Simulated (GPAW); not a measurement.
# A Ag chain with one Mg atom in line: relaxation, then transmission at several levels

How well does a Ag chain with one Mg atom in line conduct once its atoms have relaxed, and how much do cheaper levels lose?

Method: GPAW LCAO, PAW setups; relaxation of the junction within the symmetry of its start, lead ends held, in the first sound run; inputs show where later runs differ, in GPAW 26.7.0.

**1. The starting structure**

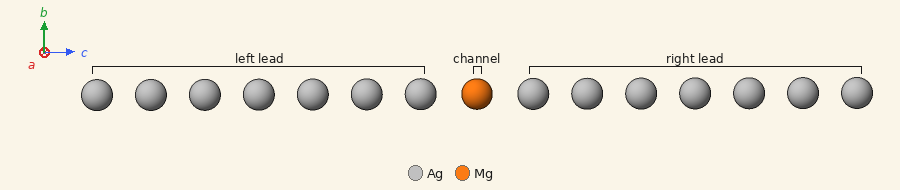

Start, viewed from the side, with the c axis across the page; silver light grey, magnesium orange.

The cell holds 15 atoms: 14 Ag and 1 Mg. Cell: a = 9.000 Å, b = 9.000 Å, c = 40.128 Å, α = 90.0°, β = 90.0°, γ = 90.0°. Regions: left lead, 7 atoms (7 Ag); channel, 1 atom (1 Mg); right lead, 7 atoms (7 Ag). Vacuum lies along a and b. The structure is stacked along c, and the current runs across the ab planes.

**2. Relaxation**

Transmission follows bond lengths closely, so the atoms between the held lead ends are relaxed first, within whatever symmetry the start has.

Contents of run.py:

```python
import json
from ase import Atoms
from ase.constraints import FixAtoms
from ase.optimize import BFGS
from gpaw import GPAW, FermiDirac

device = Atoms(
    ['Ag', 'Ag', 'Ag', 'Ag', 'Ag', 'Ag', 'Ag', 'Mg', 'Ag', 'Ag', 'Ag', 'Ag', 'Ag', 'Ag', 'Ag'],
    positions=[
        [4.50000, 4.50000, 1.33000],
        [4.50000, 4.50000, 3.99000],
        [4.50000, 4.50000, 6.65000],
        [4.50000, 4.50000, 9.31000],
        [4.50000, 4.50000, 11.97000],
        [4.50000, 4.50000, 14.63000],
        [4.50000, 4.50000, 17.29000],
        [4.50000, 4.50000, 20.06420],
        [4.50000, 4.50000, 22.83840],
        [4.50000, 4.50000, 25.49840],
        [4.50000, 4.50000, 28.15840],
        [4.50000, 4.50000, 30.81840],
        [4.50000, 4.50000, 33.47840],
        [4.50000, 4.50000, 36.13840],
        [4.50000, 4.50000, 38.79840]],
    cell=[[9.0, 0.0, 0.0], [0.0, 9.0, 0.0], [0.0, 0.0, 40.1284]],
    pbc=True)

device.set_constraint(FixAtoms([0, 1, 2, 3, 4, 5, 9, 10, 11, 12, 13, 14]))
device.calc = GPAW(mode='lcao', basis='dzp', xc='PBE', h=0.18,
                   kpts={'size': (1, 1, 2), 'gamma': True},
                   symmetry={'tolerance': 1e-3, 'extra_ids': [1, 1, 1, 1, 1, 1, 0, 0, 0, 1, 1, 1, 1, 1, 1]},
                   occupations=FermiDirac(0.1), maxiter=250,
                   mixer=dict(beta=0.1, nmaxold=8, weight=100.0),
                   convergence=dict(density=0.0001), txt='relax.txt')
path = []
opt = BFGS(device, maxstep=0.15)
opt.attach(lambda: path.append((device.get_potential_energy(), device.positions.tolist(), device.get_forces().tolist())))
relaxed = bool(opt.run(fmax=0.05, steps=50))
json.dump(dict(relaxed=relaxed, path=path, positions=device.positions.tolist(), moments=device.get_magnetic_moments().tolist(),
               forces=device.get_forces(apply_constraint=False).tolist()), open('result.json', 'w'))
```

On the command line:

```
OMP_NUM_THREADS=1 OPENBLAS_NUM_THREADS=1 python run.py
```

What it wrote:

```text
Step          Energy          fmax
BFGS:    0      -13.319679        0.368552
BFGS:    1      -13.323402        0.337128
BFGS:    2      -13.345480        0.065167
BFGS:    3      -13.346397        0.016109
```

Wall time 5.4 min (1 thread of Arm Neoverse V1, shared host); peak memory 2 GiB.

Step by step:

```tsv
step	energy less that of the first step (eV)	largest force (eV/Å)
1	0.0000	0.3686
2	-0.0037	0.3371
3	-0.0259	0.0652
4	-0.0268	0.0161
```

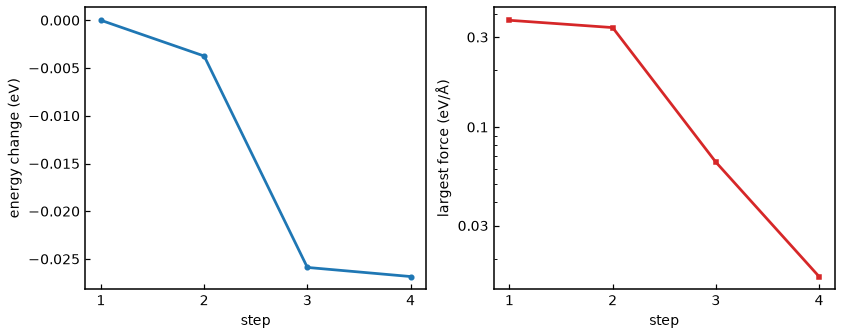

Energy and largest force along the relaxation.

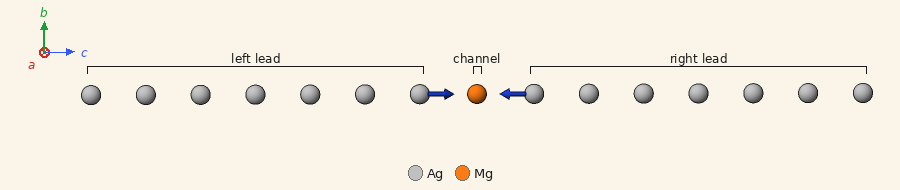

Displacements in the relaxation, exaggerated; the longest in the cell stands for 0.08 Å.

The atoms that moved most (Å):

```tsv
atom	dx	dy	dz	length
Ag7	0.000	0.000	0.075	0.075
Ag9	0.000	0.000	-0.075	0.075
```

The relaxation lowered the energy of the cell by 0.0268 eV (energies extrapolated to zero smearing; the optimiser's log prints free energies). The largest force left on a free atom is 0.016 eV/Å.

**3. Double-zeta polarised basis**

Localised orbitals split the wire into layers that couple to their neighbours alone, which is what the Green's function method needs; double zeta with polarisation is the usual level for numbers.

This step: GPAW LCAO, PAW setups; Landauer transmission from Green's functions with principal layers (ASE), zero bias (GPAW 26.7.0).

Contents of run.py:

```python
import json
import numpy as np
from ase import Atoms
from ase.transport.calculators import TransportCalculator
from gpaw import GPAW, FermiDirac
from gpaw.lcao.tools import get_lcao_hamiltonian
from scipy.linalg import eigh

# The junction with lead layers at both ends, along the third cell vector
device = Atoms(
    ['Ag', 'Ag', 'Ag', 'Ag', 'Ag', 'Ag', 'Ag', 'Mg', 'Ag', 'Ag', 'Ag', 'Ag', 'Ag', 'Ag', 'Ag'],
    positions=[
        [4.50000, 4.50000, 1.33000],
        [4.50000, 4.50000, 3.99000],
        [4.50000, 4.50000, 6.65000],
        [4.50000, 4.50000, 9.31000],
        [4.50000, 4.50000, 11.97000],
        [4.50000, 4.50000, 14.63000],
        [4.50000, 4.50000, 17.36529],
        [4.50000, 4.50000, 20.06420],
        [4.50000, 4.50000, 22.76311],
        [4.50000, 4.50000, 25.49840],
        [4.50000, 4.50000, 28.15840],
        [4.50000, 4.50000, 30.81840],
        [4.50000, 4.50000, 33.47840],
        [4.50000, 4.50000, 36.13840],
        [4.50000, 4.50000, 38.79840]],
    cell=[[9.0, 0.0, 0.0], [0.0, 9.0, 0.0], [0.0, 0.0, 40.1284]],
    pbc=True)

# One principal layer of the lead: the first 4 atoms of the device
lead = Atoms(
    ['Ag', 'Ag', 'Ag', 'Ag'],
    positions=[
        [4.50000, 4.50000, 1.33000],
        [4.50000, 4.50000, 3.99000],
        [4.50000, 4.50000, 6.65000],
        [4.50000, 4.50000, 9.31000]],
    cell=[[9.0, 0.0, 0.0], [0.0, 9.0, 0.0], [0.0, 0.0, 10.64]],
    pbc=True)

settings = dict(mode='lcao', basis='dzp', xc='PBE', h=0.2,
                occupations=FermiDirac(0.1), maxiter=250,
                mixer=dict(beta=0.1, nmaxold=8, weight=100.0),
                convergence=dict(density=0.0001))
energies = np.arange(-2, 2 + 1e-9, 0.025)
eta = 0.0001
n1, n2 = 1, 1
# k and -k transmit alike, so half of the mesh across the current serves
mesh = [(i, j) for i in range(n1) for j in range(n2) if (i, j) <= (-i % n1, -j % n2)]
weights = np.array([1 if (i, j) == (-i % n1, -j % n2) else 2 for i, j in mesh]) / (n1 * n2)

# [... helper functions left out ...]
fermi_lead = ground_state(lead, (1, 1, 11), 'lead.txt')
fermi_device = ground_state(device, (1, 1, 2), 'device.txt')
# [... loop over the mesh left out, but for ...]
        # Shift the lead onto the potential of the device's first layer
        shift = ((H[:, 0, 0] - H0[:, 0, 0]) / S0[0, 0]).real.mean()
# [...]
kT = 8.617333e-5 * 300
bias = [0.1, 0.2, 0.5, 1.0, 1.5, 2.0]
# [... integrals and printing left out ...]
```

What it wrote:

```text
basis functions: device 397, principal layer 108
Fermi level: lead -3.7843 eV, device -3.6371 eV; lead shifted by -0.0001 eV
largest coupling past the next layer 3.56e-05 eV, largest misfit of the first layer 0.022 eV
  E-E_F (eV)   T (one spin)  channels
    -2.000    3.7209e-02    3.0000
    -1.975    3.8664e-02    3.0000
    -1.950    4.1126e-02    3.0000
    -1.925    4.5192e-02    3.0000
    -1.900    5.2065e-02    3.0000
    -1.875    6.4492e-02    3.0000
    -1.850    9.0106e-02    3.0000
    -1.825    1.5763e-01    3.0000
    -1.800    4.4323e-01    3.0000
    -1.775    7.5680e-01    1.0000
    -1.750    1.0619e-01    1.0000
    -1.725    2.4655e-02    1.0000
    -1.700    7.7142e-03    1.0000
    -1.675    2.6888e-03    1.0000
    -1.650    9.2323e-04    1.0000
    -1.625    2.5413e-04    1.0000
[...]
1.825    9.0335e-01    1.0000
     1.850    9.0203e-01    1.0000
     1.875    9.0067e-01    1.0000
     1.900    8.9925e-01    1.0000
     1.925    8.9778e-01    1.0000
     1.950    8.9625e-01    1.0000
     1.975    8.9465e-01    1.0000
     2.000    8.9299e-01    1.0000
conductance at 300 K: 0.96857 G0 a cell; thermopower 0.3275 uV/K
current from the zero-bias T(E) at 0.1 V: 7.5041 uA
current from the zero-bias T(E) at 0.2 V: 15.006 uA
current from the zero-bias T(E) at 0.5 V: 37.476 uA
current from the zero-bias T(E) at 1.0 V: 74.794 uA
current from the zero-bias T(E) at 1.5 V: 112.08 uA
current from the zero-bias T(E) at 2.0 V: 149.03 uA
```

It took 3.3 min on 1 thread; peak memory 1.4 GiB.

Numbers from this step:

```
conductance                                             : 0.9686 G₀
largest coupling past the next principal layer          : 3.56e-5 eV
largest misfit of the first principal layer             : 0.02156 eV
shift that aligns the lead                              : -7.58e-5 eV
basis functions of the junction                         : 397
basis functions of a principal layer                    : 108
transmission at the Fermi level (one spin)              : 0.9687
open channels of the lead at the Fermi level (one spin) : 1
```

One spin. Transmission, zone mean against energy, zero at the Fermi level:

```tsv
energy (eV)	transmission, zone mean
-2.0000	0.0372
-1.7500	0.106
-1.5000	1.4e-8
-1.2500	1.5e-8
-1.0000	0.986
-0.8500	0.995
-0.7500	0.993
-0.5000	0.984
-0.2500	0.976
0.0000	0.969
0.2500	0.955
0.5000	0.940
0.7500	0.933
1.0000	0.929
1.2500	0.924
1.5000	0.917
1.7500	0.907
2.0000	0.893
```

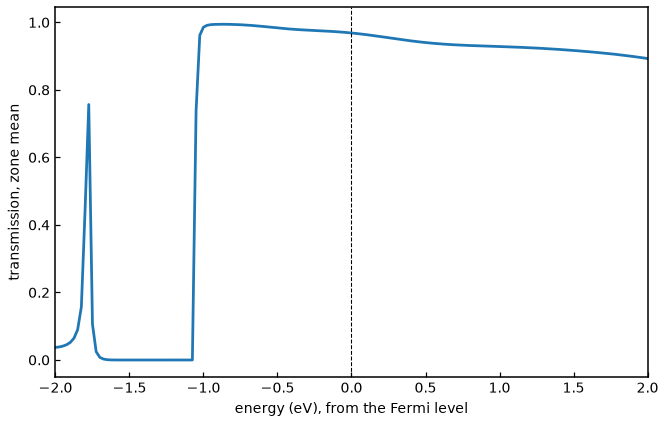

Transmission, zone mean against energy.

Crossings of the lead's bands, unfolded to its shortest repeat. The open channels, zone mean by energy, zero at the Fermi level:

```tsv
energy (eV)	open channels, zone mean
-2.000	3
-1.800	3
-1.600	0
-1.400	0
-1.200	0
-1.000	1
-0.800	1
-0.600	1
-0.400	1
-0.200	1
0.000	1
0.200	1
0.400	1
0.600	1
0.800	1
1.000	1
1.200	1
1.400	1
1.600	1
1.800	1
2.000	1
```

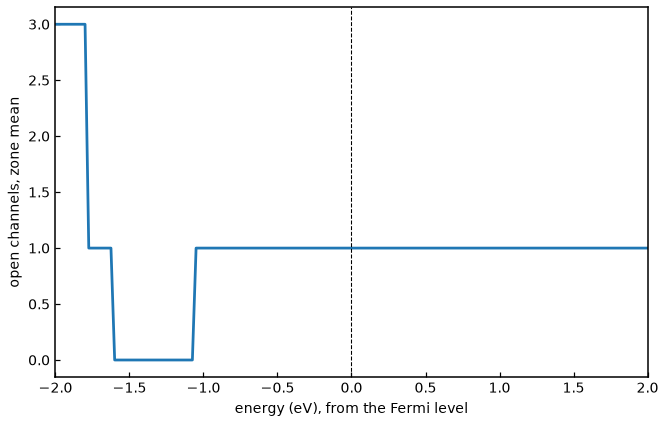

Open channels, zone mean, plotted against energy.

Not self-consistent under bias; the bias window is split evenly. Current through one cell, from the zero-bias transmission against bias:

```tsv
bias (V)	current through one cell, from the zero-bias transmission (μA)
0.100	7.50
0.200	15.0
0.500	37.5
1.000	74.8
1.500	112
2.000	149
```

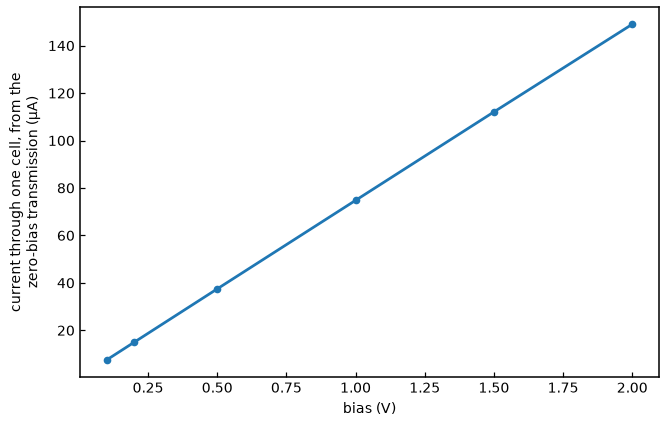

Current through one cell, from the zero-bias transmission against bias.

Table of transmission of the three most open eigenchannels by energy, zero at the Fermi level:

```tsv
energy (eV)	channel 1	channel 2	channel 3
-2.0000	0.0360	6.0e-4	6.0e-4
-1.7500	0.106	1.2e-8	1.1e-12
-1.5000	1.4e-8	1.2e-12	0
-1.2500	1.5e-8	0	0
-1.0000	0.986	3.3e-10	1.1e-10
-0.7500	0.993	1.0e-8	1.0e-12
-0.5000	0.984	1.1e-8	1.1e-12
-0.2500	0.976	1.1e-8	1.1e-12
0.0000	0.969	1.1e-8	1.1e-12
0.2500	0.955	1.1e-8	1.1e-12
0.5000	0.940	1.1e-8	1.1e-12
0.7500	0.933	1.1e-8	1.1e-12
1.0000	0.929	1.1e-8	1.1e-12
1.2500	0.924	1.1e-8	1.0e-12
1.5000	0.917	1.1e-8	1.0e-12
1.7500	0.907	1.0e-8	1.0e-12
2.0000	0.893	9.8e-9	0
```

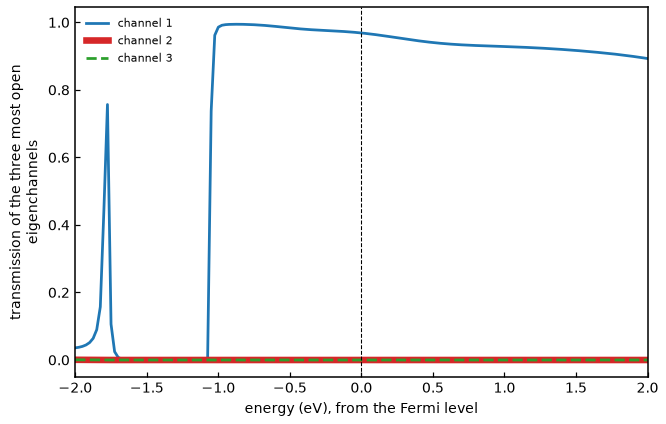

Transmission of the three most open eigenchannels, plotted against energy.

Couplings past the next layer reach 3.6e-5 eV, small enough to drop; the matrix elements of the cell's first layer differ from the bulk lead's by up to 0.022 eV. That layer keeps its own values in the calculation, and only beyond it is the lead taken as perfect. The Fermi levels of lead and junction count from different zeros of potential, one for each periodic cell; with both set to zero, the small remaining shift is what aligns them. By hand: G = 0.9686 × 77.48 μS = 75.0 μS, a resistance of 13.3 kΩ; at 0.1 V a linear junction would pass 7.50 μA, and the integral over the bias window gives 7.50 μA.

**4. Single-zeta polarised basis**

One radial function a shell plus polarisation makes the matrices smaller; the question is what that costs.

Changes to run.py since step 3:

```diff
@@ -41,3 +41,3 @@
 
-settings = dict(mode='lcao', basis='dzp', xc='PBE', h=0.2,
+settings = dict(mode='lcao', basis='szp(dzp)', xc='PBE', h=0.2,
                 occupations=FermiDirac(0.1), maxiter=250,
```

What it wrote:

```text
basis functions: device 221, principal layer 60
Fermi level: lead -3.7331 eV, device -3.5975 eV; lead shifted by 0.0006 eV
largest coupling past the next layer 3.56e-05 eV, largest misfit of the first layer 0.021 eV
  E-E_F (eV)   T (one spin)  channels
    -2.000    6.1833e-02    3.0000
    -1.975    6.4181e-02    3.0000
    -1.950    6.8110e-02    3.0000
    -1.925    7.4468e-02    3.0000
    -1.900    8.4857e-02    3.0000
    -1.875    1.0266e-01    3.0000
    -1.850    1.3610e-01    3.0000
    -1.825    2.0987e-01    3.0000
    -1.800    4.2010e-01    3.0000
    -1.775    9.6541e-01    3.0000
    -1.750    3.9751e-01    3.0000
    -1.725    9.4201e-02    1.0000
    -1.700    2.9786e-02    1.0000
    -1.675    1.1107e-02    1.0000
    -1.650    4.4154e-03    1.0000
    -1.625    1.6963e-03    1.0000
[...]
1.825    9.0554e-01    1.0000
     1.850    9.0410e-01    1.0000
     1.875    9.0261e-01    1.0000
     1.900    9.0107e-01    1.0000
     1.925    8.9948e-01    1.0000
     1.950    8.9783e-01    1.0000
     1.975    8.9611e-01    1.0000
     2.000    8.9434e-01    1.0000
conductance at 300 K: 0.97345 G0 a cell; thermopower 0.2949 uV/K
current from the zero-bias T(E) at 0.1 V: 7.5419 uA
current from the zero-bias T(E) at 0.2 V: 15.082 uA
current from the zero-bias T(E) at 0.5 V: 37.668 uA
current from the zero-bias T(E) at 1.0 V: 75.183 uA
current from the zero-bias T(E) at 1.5 V: 112.66 uA
current from the zero-bias T(E) at 2.0 V: 149.78 uA
```

Elapsed: 2 min, on 1 thread; peak memory 1.4 GiB.

Numbers from this step:

```
conductance                                 : 0.9735 G₀
largest misfit of the first principal layer : 0.02058 eV
shift that aligns the lead                  : 5.78e-4 eV
basis functions of the junction             : 221
basis functions of a principal layer        : 60
transmission at the Fermi level (one spin)  : 0.9736
```

One spin. Transmission, zone mean against energy, zero at the Fermi level:

```tsv
energy (eV)	transmission, zone mean
-2.0000	0.0618
-1.7500	0.398
-1.5000	4.0e-8
-1.2500	4.2e-8
-1.0000	0.990
-0.8000	0.996
-0.7500	0.995
-0.5000	0.987
-0.2500	0.980
0.0000	0.974
0.2500	0.961
0.5000	0.947
0.7500	0.939
1.0000	0.934
1.2500	0.929
1.5000	0.921
1.7500	0.909
2.0000	0.894
```

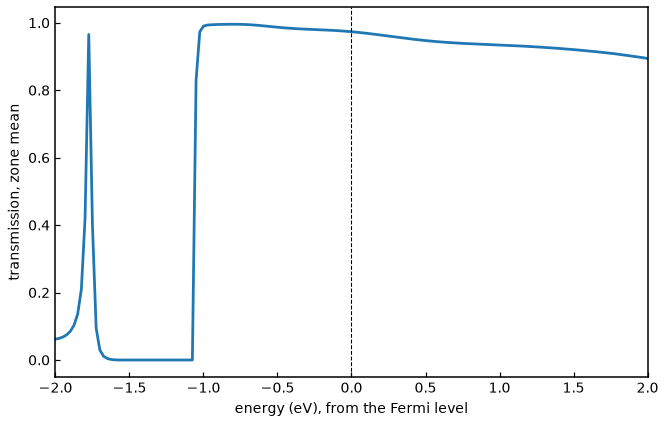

Transmission, zone mean, plotted against energy.

Crossings of the lead's bands, unfolded to its shortest repeat. Open channels, zone mean against energy, zero at the Fermi level:

```tsv
energy (eV)	open channels, zone mean
-2.000	3
-1.500	0
-1.000	1
-0.500	1
0.000	1
0.500	1
1.000	1
1.500	1
2.000	1
```

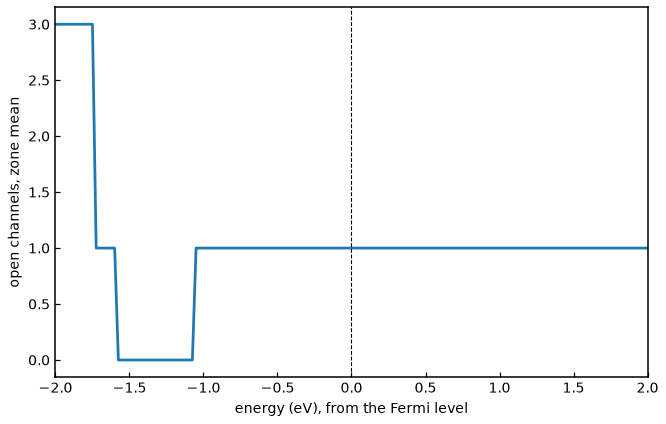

Open channels, zone mean against energy.

Not self-consistent under bias; the bias window is split evenly. Table of current through one cell, from the zero-bias transmission by bias:

```tsv
bias (V)	current through one cell, from the zero-bias transmission (μA)
0.100	7.54
0.200	15.1
0.500	37.7
1.000	75.2
1.500	113
2.000	150
```

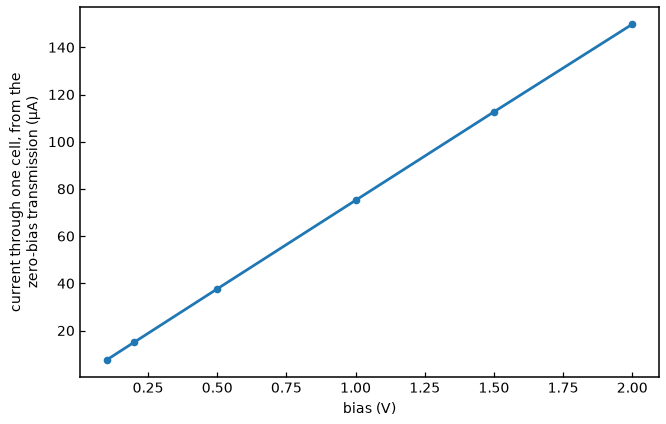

Current through one cell, from the zero-bias transmission, plotted against bias.

Table of transmission of the three most open eigenchannels by energy, zero at the Fermi level:

```tsv
energy (eV)	channel 1	channel 2	channel 3
-2.000	0.0600	9.0e-4	9.0e-4
-1.800	0.420	1.5e-4	1.5e-4
-1.600	4.8e-4	3.7e-8	0
-1.400	4.0e-8	0	0
-1.200	4.3e-8	0	0
-1.000	0.990	1.8e-8	0
-0.800	0.996	3.4e-8	0
-0.600	0.991	3.6e-8	0
-0.400	0.983	3.7e-8	0
-0.200	0.979	3.8e-8	0
0.000	0.974	3.9e-8	0
0.200	0.964	3.9e-8	0
0.400	0.952	3.9e-8	0
0.600	0.943	4.0e-8	0
0.800	0.938	4.0e-8	0
1.000	0.934	4.0e-8	0
1.200	0.930	4.0e-8	0
1.400	0.924	4.0e-8	0
1.600	0.917	4.0e-8	0
1.800	0.907	4.0e-8	0
2.000	0.894	4.0e-8	0
```

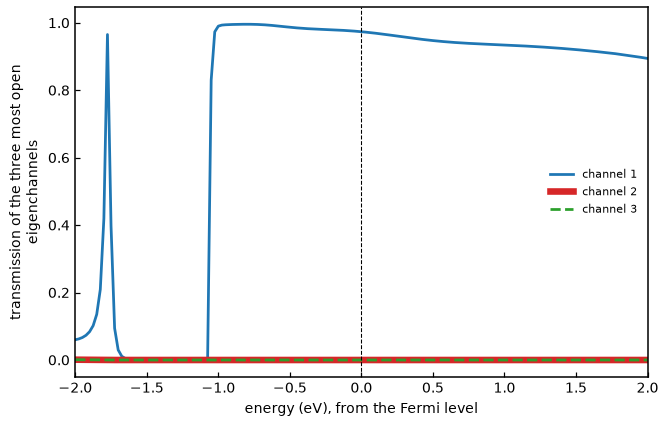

Transmission of the three most open eigenchannels against energy.

The conductance, 0.973 G₀, lies 0.5 % above that of the dzp run.

(Continued in part 2 of 2.)

[Logs are printed without paths, hosts, clocks, repeated set-up lines and the standing remarks that a program may print on its own settings, such as how far it seeks lower states.]

[Hosts, paths, dates, database ids (printed as entryN), source tags and the programs' standing remarks are cut or masked in the printed files.]
